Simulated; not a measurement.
# Relaxation around Mo on the C site in C

Mo on the C site in C, a crystal with space group Fd3̄m: charge state +1, in a supercell of 128 atoms whose total spin moment was set to 1 μB. The atoms were relaxed with PBEsol.

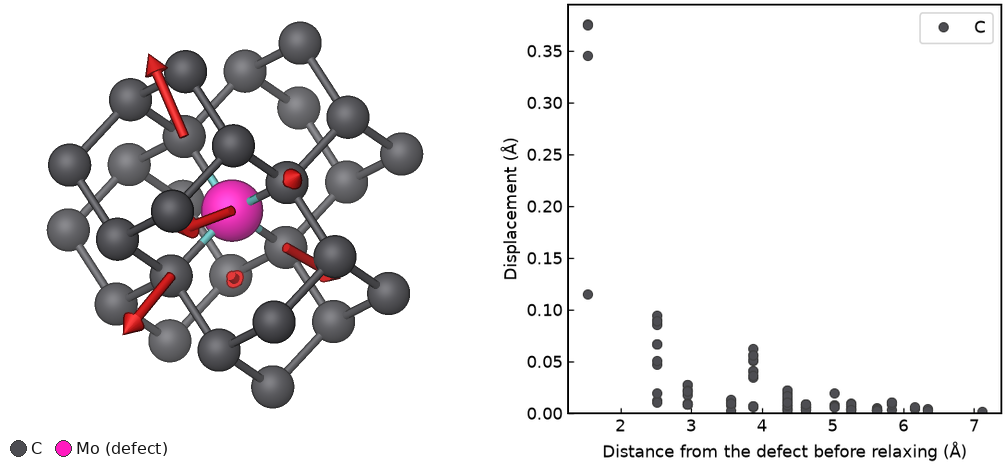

Left: the surroundings of the defect before relaxing, with arrows 4 times as long as the displacements. Right: how far each other atom moves.

The nearest neighbours of the Mo atom are four C. Their distance from it grows from 1.54 to 1.87 Å on average. They don't all do so alike: afterwards they lie between 1.82 and 1.99 Å away. Mo itself leaves the site's centre by 0.34 Å. The largest displacement of another atom is 0.38 Å; beyond 5.0 Å, half the shortest distance between a defect and its periodic image, no atom moves by more than 0.02 Å.

Run time: 20 min on 4 threads of Arm Neoverse V2, shared host (relaxation of atoms, PBEsol, spin-polarised, MoC127, 128 atoms, charge +1, k-mesh 1×1×1, cutoff 420 eV).
